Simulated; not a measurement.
# Te2Mo: from the listed structure to its properties

The task, for Te2Mo: relax cell and atoms and compute bands, density of states and charges.

Program: an electronic-structure code. Level of theory: DFT PBE+D3(BJ), scalar-relativistic, plane waves, PAW. These are calculated values, not measurements.

## 1. The starting structure

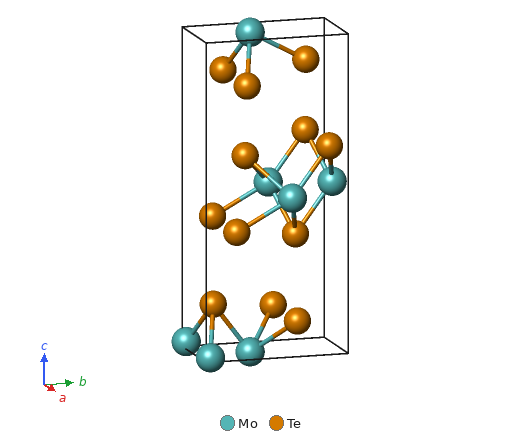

The starting structure, seen slightly off an axis (molybdenum teal, tellurium orange). Atoms on the faces are drawn again on the opposite ones.

As a file:

```
CELL_PARAMETERS angstrom
3.46464 0.00000 0.00000
0.00000 6.30716 0.00000
0.00000 0.00000 13.84310
ATOMIC_POSITIONS crystal
Mo 0.00000 0.60610 0.49724
Mo 0.50000 0.39390 0.99724
Mo 0.00000 0.02930 0.01424
Mo 0.50000 0.97070 0.51424
Te 0.00000 0.86590 0.65355
Te 0.50000 0.13410 0.15355
Te 0.00000 0.64110 0.11202
Te 0.50000 0.35890 0.61202
Te 0.00000 0.28770 0.85726
Te 0.50000 0.71230 0.35726
Te 0.00000 0.21470 0.40151
Te 0.50000 0.78530 0.90151
```

## 2. A first look at the start

input.yaml

```yaml
crystal:
  lattice:
    - [3.46464, 0.0, 0.0]
    - [0.0, 6.30716, 0.0]
    - [0.0, 0.0, 13.8431]
  atoms:
    - { symbol: Mo, position: [0.0, 0.6061, 0.497244] }
    - { symbol: Mo, position: [0.5, 0.3939, 0.997244] }
    - { symbol: Mo, position: [0.0, 0.0293, 0.014242] }
    - { symbol: Mo, position: [0.5, 0.9707, 0.514242] }
    - { symbol: Te, position: [0.0, 0.8659, 0.653546] }
    - { symbol: Te, position: [0.5, 0.1341, 0.153546] }
    - { symbol: Te, position: [0.0, 0.6411, 0.11202] }
    - { symbol: Te, position: [0.5, 0.3589, 0.61202] }
    - { symbol: Te, position: [0.0, 0.2877, 0.857259] }
    - { symbol: Te, position: [0.5, 0.7123, 0.357259] }
    - { symbol: Te, position: [0.0, 0.2147, 0.40151] }
    - { symbol: Te, position: [0.5, 0.7853, 0.90151] }
basis:
  ecutwfc: 420
kpoints:
  mp_grid: { grid: [6, 4, 2] }
hamiltonian:
  xc: pbe
  dispersion: d3bj
scf:
  occupations: { method: gaussian, width: 0.1 }
output:
  forces: true
  stress: true
  eigenvalues: true
```

Command:

```sh
> dft run input.yaml --threads 8 --pin off --max-ram 22528MiB --backend cpu --events-out ev --progress --plain --runs-dir out
```

Log, cut to the lines that bear on the results:

```text
[...]
SCF converged after 8 iterations
Free energy (F): -75672.954507 eV
[...]
E sigma→0 (E₀):  -75672.944978 eV
Entropy (-TS):   -0.019059 eV (-1.588 meV/atom)
Fermi energy:    12.557385 eV
[...]
--- Forces (eV/Å), atoms counted from 1 ---
  atom   1  Mo     0.00000000     0.06394067     0.51145553
  atom   2  Mo     0.00000000    -0.06394067     0.51145553
  atom   3  Mo     0.00000000     0.16195433    -0.45216010
  atom   4  Mo     0.00000000    -0.16195433    -0.45216010
  atom   5  Te     0.00000000    -0.19245780     0.34348424
  atom   6  Te     0.00000000     0.19245780     0.34348424
  atom   7  Te     0.00000000    -0.17703764    -0.12995293
  atom   8  Te     0.00000000     0.17703764    -0.12995293
[...]
--- Stress (GPa, compression-positive) ---
       -0.348016      -0.000000       0.000000
       -0.000000      -0.391431      -0.000000
        0.000000      -0.000000      -0.302942
  P = ⅓ Tr σ = -0.3475 GPa (-3.475 kbar)
--- Band table (eV; the first three rows and the last of 24) ---
[...]
```

Wall time 17 s (8 threads of Arm Neoverse N1, shared host); peak memory 1.7 GiB.

The probe gives pressure -0.3 GPa, largest force 0.52 eV/Å, gap on this mesh none (metal). The gap decides the next run's mesh: 10×6×4 points.

## 3. The relaxation

input.yaml: that of step 2 with these lines changed.

```diff
@@ -21,3 +21,3 @@
 kpoints:
-  mp_grid: { grid: [6, 4, 2] }
+  mp_grid: { grid: [10, 6, 4] }
 hamiltonian:
@@ -31 +31,6 @@
   eigenvalues: true
+relax:
+  adjacent_minimum: "off"
+  f_tol: 0.005
+  max_steps: 80
+  cell: { stress_tol: 0.05 }
```

Command:

```sh
> dft run input.yaml --threads 8 --pin off --max-ram 22528MiB --backend cpu --events-out ev --progress --plain --runs-dir out
```

Log:

```text
Warning: RAYON_NUM_THREADS=8 ignored (pool sized by the plan → 8); use --threads N
Engine: dft, aarch64-unknown-linux-gnu
Pseudopotentials: kind: paw
Pseudopotential: Mo, paw, valence charge 14, recommended cutoff 420 eV (normal), Mo.paw
Pseudopotential: Te, paw, valence charge 16, recommended cutoff 420 eV (normal), Te.paw
Functional definition: PBE
  parameter kappa = 0.804
  parameter beta = 0.06672455060314922
  exchange = pbe_x(kappa = kappa, mu = beta*pi^2/3)
  correlation = pbe_c(beta = beta)
Crystal: 12 atoms, lattice volume = 302.500 Å³
Basis set: ecut = 420 eV, 5913 PW (Γ), exchange–correlation on 48×90×192 points (8 copies of the dense FFT grid, shifted against one another)
Bands: 111, of which v1, the nominal top of the filled ones, is band 92 counted from 1 (91 counted from 0)
Symmetry: 4 space group operations
Space group: Pmn21 (ITA 31), of the structure as read, at distance tolerance 6.7e-5 Å
k-points: 72 of 240 (time reversal used)
Non-local potential: Mo, projectors of the file, l = 0: 3, l = 1: 2, l = 2: 2, l = 3: 1
Non-local potential: Te, projectors of the file, l = 0: 2, l = 1: 2, l = 2: 2, l = 3: 2
PAW form: soft (Blöchl's): semilocal exchange-correlation on the pseudo side does not see the compensation charge
PAW one-centre angular grid: Mo, 590 points (default); XC on 64 Gauss nodes
PAW one-centre angular grid: Te, 590 points (default); XC on 64 Gauss nodes
Initial density: superposition of atomic densities (neutral atoms: chi_scale 0, normalization atom), corrected by the library's trained network
Initial wavefunctions: pseudopotential atomic-orbital guess
Functional: x = pbe(κ = 0.804, μ = 0.2195149727645171), c = pbe(β = 0.06672455060314922)
SCF iter   1: F=—  HF=-75672.933750 eV  |F-HF|=—  |Δ(HF+E_count)|=         —  Δρ=4.86e-3  dr2=9.02e-2  ethr=1.77e-3  ⟨swp⟩=6.8  Hψ=30092  notcnv=0  defer=13
preconditioner: auto → LDOS  [metal: Δε(μ)=0.025 eV  Ē_g=7.255 eV  σ=0.100 eV  W_gap=0.14  n_scr=88 (ndim 8)  ℏωp=18.1 eV  f_vac=0.029  D(μ)=3.33/eV (n_scr^D=16)  β→1.0]
SCF iter   2: F=—  HF=-75672.966190 eV  |F-HF|=—  |Δ(HF+E_count)|=   3.24e-2  Δρ=4.36e-3  dr2=2.23e-1  ethr=4.90e-5  ⟨swp⟩=2.0  Hψ=12075  notcnv=0  defer=563
SCF iter   3: F=—  HF=-75672.944251 eV  |F-HF|=—  |Δ(HF+E_count)|=   2.19e-2  Δρ=1.11e-3  dr2=1.26e-2  ethr=4.90e-5  ⟨swp⟩=2.0  Hψ=9483  notcnv=0  defer=563
SCF iter   4: F=—  HF=-75672.942911 eV  |F-HF|=—  |Δ(HF+E_count)|=   1.34e-3  Δρ=2.33e-4  dr2=3.99e-4  ethr=6.86e-6  ⟨swp⟩=2.0  Hψ=8991  notcnv=0  defer=563
SCF iter   5: F=—  HF=-75672.942843 eV  |F-HF|=—  |Δ(HF+E_count)|=   6.80e-5  Δρ=6.97e-5  dr2=4.05e-5  ethr=2.17e-7  ⟨swp⟩=2.2  Hψ=10485  notcnv=0  defer=563
SCF iter   6: F=—  HF=-75672.942893 eV  |F-HF|=—  |Δ(HF+E_count)|=   4.94e-5  Δρ=1.41e-5  dr2=8.75e-7  ethr=2.20e-8  ⟨swp⟩=1.4  Hψ=8074  notcnv=0  defer=52
SCF iter   7: F=—  HF=-75672.942893 eV  |F-HF|=—  |Δ(HF+E_count)|=   2.08e-7  Δρ=6.20e-6  dr2=1.52e-7  ethr=5.43e-11  ⟨swp⟩=11.2  Hψ=37321  notcnv=0
SCF iter   8: F=-75672.942893 eV  HF=-75672.942893 eV  |F-HF|=4.66e-9  |Δ(HF+E_count)|=   4.97e-8  Δρ=1.62e-6  dr2=6.75e-9  ethr=5.43e-11  ⟨swp⟩=4.1  Hψ=23775  notcnv=0
SCF 1 converged in 8 iterations: F = -75672.942893 eV  dr2 = 6.75e-9
relax step   1: F+E_penalty+E_count = -75672.94289306 eV  Δ(F+E_penalty+E_count) = +0.000e0 eV  max|allowed force component| = 4.445e-1 eV/Å  Δτ_max = 0.0000 Å  P = -0.337 GPa  Ω = 302.500 Å³  (8 SCF iters, dr2 threshold 1.00e-7 eV, accepted)
[... from here on, the SCF cycles and remarks between the steps are left out ...]
relax step   2: F+E_penalty+E_count = -75672.78380715 eV  Δ(F+E_penalty+E_count) = +1.591e-1 eV  max|allowed force component| = 7.787e-1 eV/Å  Δτ_max = 0.1903 Å  P = +1.123 GPa  Ω = 282.684 Å³  energy of the carried Pulay correction = +4.027e-3 eV  (7 SCF iters, dr2 threshold 1.20e-6 eV, rejected (line search))
relax step   3: F+E_penalty+E_count = -75673.02358674 eV  Δ(F+E_penalty+E_count) = -8.069e-2 eV  max|allowed force component| = 8.795e-2 eV/Å  Δτ_max = 0.0768 Å  P = -0.303 GPa  Ω = 295.157 Å³  energy of the carried Pulay correction = +1.461e-3 eV  (10 SCF iters, accepted)
relax step   4: F+E_penalty+E_count = -75673.03747533 eV  Δ(F+E_penalty+E_count) = -1.389e-2 eV  max|allowed force component| = 1.265e-1 eV/Å  Δτ_max = 0.0432 Å  P = +0.085 GPa  Ω = 291.916 Å³  energy of the carried Pulay correction = +2.117e-3 eV  (6 SCF iters, dr2 threshold 1.20e-6 eV, accepted)
relax step   5: F+E_penalty+E_count = -75673.04092291 eV  Δ(F+E_penalty+E_count) = -3.448e-3 eV  max|allowed force component| = 2.382e-2 eV/Å  Δτ_max = 0.0103 Å  P = -0.055 GPa  Ω = 291.867 Å³  energy of the carried Pulay correction = +2.127e-3 eV  (5 SCF iters, dr2 threshold 1.00e-6 eV, accepted)
relax step   6: F+E_penalty+E_count = -75673.04109184 eV  Δ(F+E_penalty+E_count) = -1.689e-4 eV  max|allowed force component| = 3.842e-3 eV/Å  Δτ_max = 0.0048 Å  P = +0.004 GPa  Ω = 291.675 Å³  energy of the carried Pulay correction = +2.166e-3 eV  (5 SCF iters, dr2 threshold 3.55e-8 eV, accepted)
relax step   7: F+E_penalty+E_count = -75673.03898593 eV  Δ(F+E_penalty+E_count) = +2.106e-3 eV  max|allowed force component| = 3.828e-3 eV/Å  Δτ_max = 0.0000 Å  P = +0.004 GPa  Ω = 291.675 Å³  stress off target by 1.30e-2 GPa  SCF on the basis re-selected at this cell (its energy is not comparable with the rows above)  (5 SCF iters)
basis re-selected at this cell: Δ(F+E_penalty+E_count) = +2.106e-3 eV, ΔP = +0.000 GPa vs the last step (what re-selecting the basis moved, of the pressure what is left beyond the Pulay correction that the steps carried, after the strain that the cell walked since its last selection, with what the two solves' SCF thresholds leave and, on support functions, any second-order correction that the steps lacked; it is no measure of the basis error at this ecutwfc). The dense FFT grid was sized anew with the basis: this SCF ran on 24×45×90 points, the steps before it on 24×45×96, so part of this shift can come from that change (see relax.cell in the input reference). This SCF's stress stands 1.30e-2 GPa from its target on what of the cell is left free (relax.cell.stress_tol is 5.00e-2 GPa) and its largest allowed force component is 3.83e-3 eV/Å (relax.f_tol is 5.00e-3 eV/Å): within both
SCF converged after 5 iterations
Free energy (F): -75673.038986 eV
Harris-Foulkes:  -75673.038986 eV  (|F-HF|=1.60e-10)
Internal energy: -75673.018475 eV  (E = F + TS)
E sigma→0 (E₀):  -75673.028730 eV
Entropy (-TS):   -0.020511 eV (-1.709 meV/atom)
Fermi energy:    13.312315 eV
--- Per-component energies (eV) ---
  E_band       = -2203.598910
  E_kinetic    = 3220.902363
  E_local      = -14001.663799  (includes V_loc(G=0)·N_el)
  E_nonlocal   = -1906.320690
  E_hartree    = 7929.821584
  E_xc         = -1733.261375
  E_vxc        = -1756.234008  (∫ρ·V_xc dr)
  E_paw        = -50107.274926  (= ΣΔE_a)
  E_vpaw       = -3619.923476  (= ΣTr[D̂ρ^β])
  E_aug_tail   = -0.001247  (compensation charges beyond the density's cutoff)
  E_ewald      = -19068.607602
  E_disp       = -6.612784  (pairwise vdW)
  E_smearing   = -0.020511  (= −TS)
  E_closure    = 0.000000  (closes the sum)
  Σ components = -75673.038986   (vs F -75673.038986, Δ=0.00e0)
--- Forces (eV/Å), atoms counted from 1 ---
  atom   1  Mo    -0.00000000     0.00122439     0.00193349
  atom   2  Mo     0.00000000    -0.00122439     0.00193349
  atom   3  Mo    -0.00000000     0.00170584    -0.00382835
  atom   4  Mo     0.00000000    -0.00170584    -0.00382835
  atom   5  Te    -0.00000000     0.00050252     0.00097219
  atom   6  Te     0.00000000    -0.00050252     0.00097219
  atom   7  Te     0.00000000     0.00223046    -0.00182596
  atom   8  Te    -0.00000000    -0.00223046    -0.00182596
  atom   9  Te     0.00000000    -0.00083661    -0.00030374
  atom  10  Te     0.00000000     0.00083661    -0.00030374
  atom  11  Te     0.00000000     0.00207505     0.00305223
  atom  12  Te    -0.00000000    -0.00207505     0.00305223
  max |Σ_I F_I| component: 2.72e-7 eV/Å
--- Stress (GPa, compression-positive) ---
        0.007682      -0.000000      -0.000000
       -0.000000       0.012963      -0.000000
       -0.000000      -0.000000      -0.007669
  P = ⅓ Tr σ = 0.0043 GPa (0.043 kbar)
--- Band table (eV; the first three rows and the last of 72) ---
  k-point 0: bands = ["-47.8246", "-47.8246", "-47.7638", "-47.7638", "-23.8444", "-23.8438", "-23.8328", "-23.8321", "-23.8268", "-23.8259", "-23.8166", "-23.8160", "-23.8065", "-23.8060", "-23.7929", "-23.7906", "-23.7869", "-23.7867", "-23.7770", "-23.7769", "-23.7751", "-23.7743", "-23.7734", "-23.7718", "-23.7630", "-23.7629", "-23.7610", "-23.7607", "-23.7587", "-23.7577", "-23.7481", "-23.7471", "-23.7324", "-23.7324", "-23.7197", "-23.7196", "-23.6976", "-23.6973", "-23.6885", "-23.6885", "-23.6826", "-23.6823", "-23.6765", "-23.6764", "-22.0812", "-22.0812", "-21.9822", "-21.9821", "-21.9697", "-21.9697", "-21.8162", "-21.8162", "-21.8120", "-21.8119", "-21.6568", "-21.6568", "-0.1546", "0.3347", "0.7404", "1.5300", "1.7336", "1.9681", "2.0464", "2.3596", "7.1138", "7.2467", "7.5849", "7.9515", "8.5140", "8.8270", "8.9257", "9.0914", "9.5068", "10.5744", "10.6074", "10.6695", "10.7126", "10.7281", "11.0601", "11.1408", "11.2723", "11.4325", "11.8132", "11.9763", "12.2421", "12.4201", "12.6066", "12.7975", "12.8982", "13.0310", "13.3649", "13.6531", "13.7010", "13.9283", "14.0707", "14.2105", "14.3523", "15.0814", "15.1559", "15.2064", "15.4956", "16.0230", "16.0347", "16.2108", "16.2368", "16.4952", "16.6643", "16.9377", "17.7562", "17.8505", "18.3396"]
[... 3 lines left out ...]
--- Relaxed structure (6 steps of the walk, 5 accepted, 1 SCFs on fresh bases) ---
  F+E_penalty+E_count = -75673.03898593 eV   max|allowed force component| = 3.828e-3 eV/Å   (the final SCF, on the basis selected at the relaxed cell)
  cell:  # Å, volume = 291.6747 Å³
    - [3.4700314886953167, 1.7395151261568243e-34, 4.970043217590926e-35]
    - [3.1666782762686092e-34, 6.3315785233999895, -1.2998241285625246e-17]
    - [1.9857995423891933e-34, -2.8528839278064745e-17, 13.275575782799853]
  atoms:
    - { symbol: Mo, position: [-2.0845563439353395e-35, 0.604646965678208, 0.49872312953504366] }
    - { symbol: Mo, position: [0.5, 0.3953530343217921, 0.9987231295350436] }
    - { symbol: Mo, position: [6.948521146451131e-36, 0.03311769153873477, 0.013351976125890614] }
    - { symbol: Mo, position: [0.5, 0.9668823084612652, 0.5133519761258906] }
    - { symbol: Te, position: [6.948521146451128e-36, 0.860222705277075, 0.6611848782124492] }
    - { symbol: Te, position: [0.5, 0.13977729472292516, 0.16118487821244926] }
    - { symbol: Te, position: [6.94852114645114e-36, 0.6427067186316818, 0.11265408815995175] }
    - { symbol: Te, position: [0.5, 0.3572932813683181, 0.6126540881599517] }
    - { symbol: Te, position: [6.948521146451134e-36, 0.29281975238955366, 0.8510049597919073] }
    - { symbol: Te, position: [0.5, 0.7071802476104466, 0.35100495979190716] }
    - { symbol: Te, position: [-2.0845563439353398e-35, 0.21452445113582297, 0.3989019681747577] }
    - { symbol: Te, position: [0.5, 0.785475548864177, 0.8989019681747579] }
```

Run time: 8.8 min. Hardware: 8 threads of Arm Neoverse N1, shared host; peak memory 2.8 GiB.

Step by step:

| step | energy from step 1 (eV/cell) | largest force component (eV/Å) | pressure (GPa) | volume (Å³) |
| --- | --- | --- | --- | --- |
| 1 | 0.0000 | 0.4445 | -0.34 | 302.50 |
| 2 | 0.1591 | 0.7787 | 1.12 | 282.68 |
| 3 | -0.0807 | 0.0880 | -0.30 | 295.16 |
| 4 | -0.0946 | 0.1265 | 0.08 | 291.92 |
| 5 | -0.0980 | 0.0238 | -0.06 | 291.87 |
| 6 | -0.0982 | 0.0038 | 0.00 | 291.67 |
| 7 | -0.0961 | 0.0038 | 0.00 | 291.67 |

Step 1 is the start. Step 7 repeats the geometry before it on a plane-wave basis chosen anew for that cell, so its energy need not be comparable with the rows above. Step 2 was tried and not accepted.

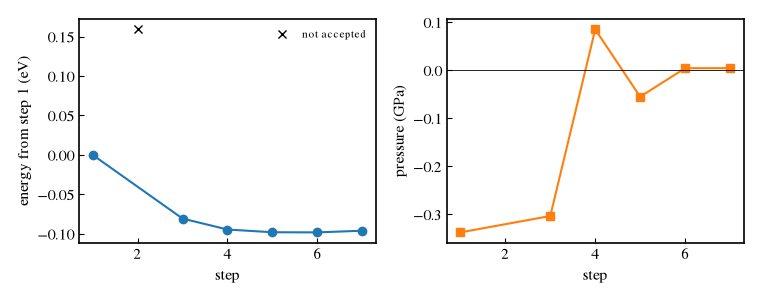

Energy and pressure along the relaxation.

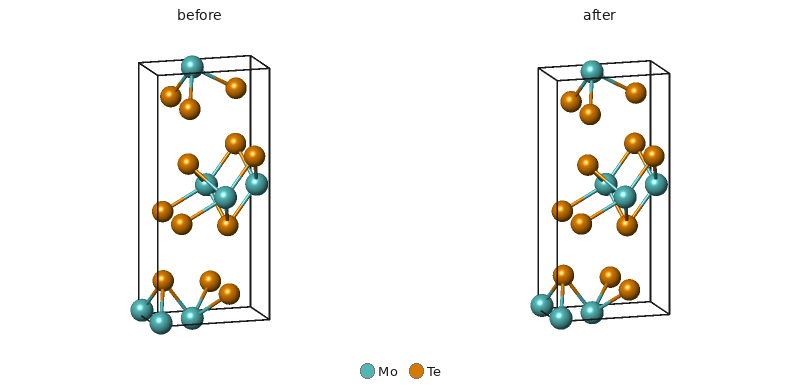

Before and after, at one scale.

|  | before | after | change |
| --- | --- | --- | --- |
| a (Å) | 3.465 | 3.470 | +0.2 % |
| b (Å) | 6.307 | 6.332 | +0.4 % |
| c (Å) | 13.843 | 13.276 | -4.1 % |
| volume (Å³/atom) | 25.21 | 24.31 | -3.6 % |
| shortest distance (Å) | 2.675 | 2.696 | +0.8 % |
| space group (0.01 Å) | Pmn2_1 | Pmn2_1 | same |

Forces and stress were held to the start's 4 operations: a distortion of lower symmetry was not tested.

[end of part 1 of 2]
